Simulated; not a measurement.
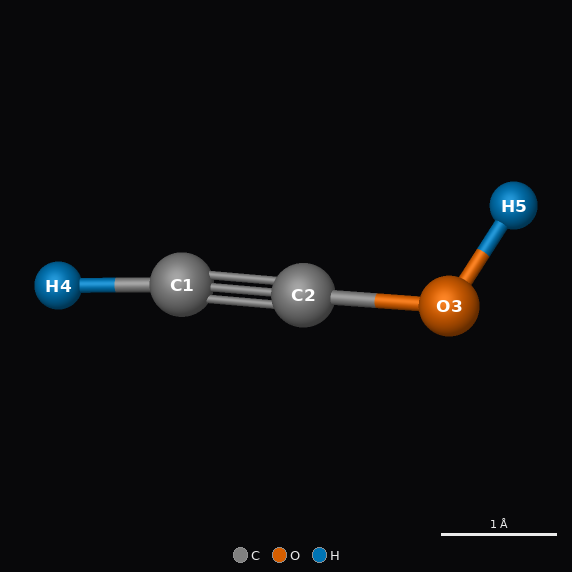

Source: calculation with the program.

Atoms carry their numbers in the input. Geometry: atoms displaced at random (about 0.05 Å) from a stationary point of GFN2-xTB.

What is the geometry at C2?

C2 has 2 neighbours (C1 at 1.13, O3 at 1.35 Å); the arrangement is linear.

Describe the coordination of atom 3.

O3 has 2 neighbours (C2 at 1.35, H5 at 1.06 Å); the arrangement is bent.

Run time: the CCSD(T)/def2-TZVPP run behind this (5 atoms in its input) took 12 s of wall time on 4 threads (processor not recorded). The program was a development build.
